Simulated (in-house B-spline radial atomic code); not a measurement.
System: U⁸⁺ (Z = 92, 84 electrons), configuration [Xe] 4f14 5d10 6s1 6p4 9d1 (open shells shared over both j by 2j + 1). Computed with an in-house B-spline radial code: Dirac-Hartree-Fock, average of configuration, Fermi nucleus, basis-set limit.

```
Z = 92
electrons = 84.0
configuration = [Xe] 4f14 5d10 6s1 6p4 9d1
hamiltonian = dirac
method = hf
spin_polarised = False
nucleus = fermi
rms_radius = 5.8571
mass_number = 238
atomic_mass = 238.050786936
speed_of_light = 137.035999084
```

Wanted: the radial probability densities P² (large components) of 9d3/2, 6p1/2 and 6s.

6s: outer maximum at 1.30 bohr, ⟨r⟩ = 1.36 bohr, 5 nodes, eigenvalue −164.4 eV; 6p1/2: outer maximum at 1.39 bohr, ⟨r⟩ = 1.46 bohr, 4 nodes, eigenvalue −139.0 eV; 9d3/2: outer maximum at 7.97 bohr, ⟨r⟩ = 7.25 bohr, 6 nodes, eigenvalue −24.5 eV.

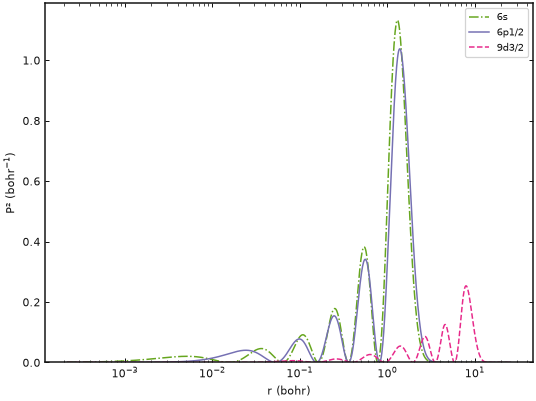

Time and hardware: the calculation behind this took 1.9 s of wall time on one thread (processor not recorded).
